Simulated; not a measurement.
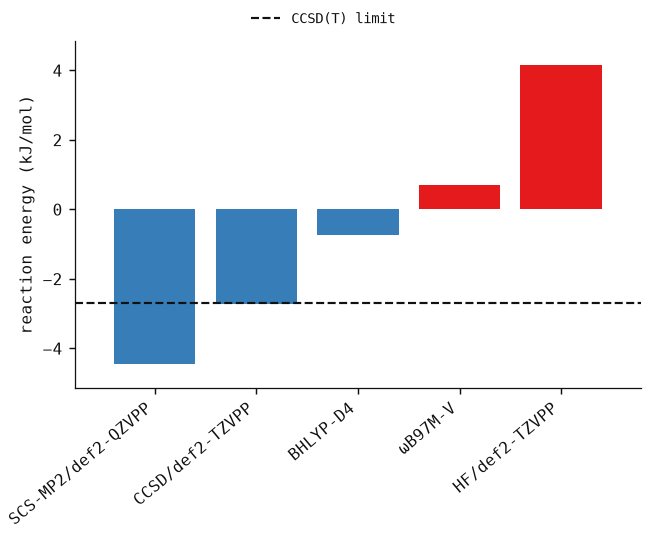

Electronic reaction energy of CBr₂ClF (FC(Cl)(Br)Br) + HBr (Br) → CBr₃F (FC(Br)(Br)Br) + HCl (Cl) (SMILES in brackets) at several levels (functionals in def2-TZVPP unless a basis is named), isolated molecules at PBE0-D4 triple-zeta geometries, minima by their frequencies, no zero-point or thermal terms. The line is frozen-core CCSD(T) at the basis limit (MP2 extrapolated from triple and quadruple zeta, plus CCSD(T) less MP2 in a smaller set). The distance of SCS-MP2/def2-QZVPP and CCSD/def2-TZVPP to the limit includes basis error.

> What do zero-point energy and temperature add?

Zero-point change 0.3 kJ/mol; at 298.15 K and 1 bar the CCSD(T) limit plus thermal terms gives an enthalpy of reaction of −1.6 and a free energy of 1.0 kJ/mol (harmonic PBE0-D4 modes, ideal gas).

> Give the values.

```tsv
level	kJ/mol	less CCSD(T) limit
SCS-MP2/def2-QZVPP	−4.4	−1.8
CCSD/def2-TZVPP	−2.7	0.0
BHLYP-D4	−0.7	1.9
ωB97M-V	0.7	3.4
HF/def2-TZVPP	4.1	6.8
CCSD(T) limit	−2.7	0.0
```

Note: no scalar relativity up to krypton; outer-core shells are correlated without core-valence functions, which makes the correlated values less sure.
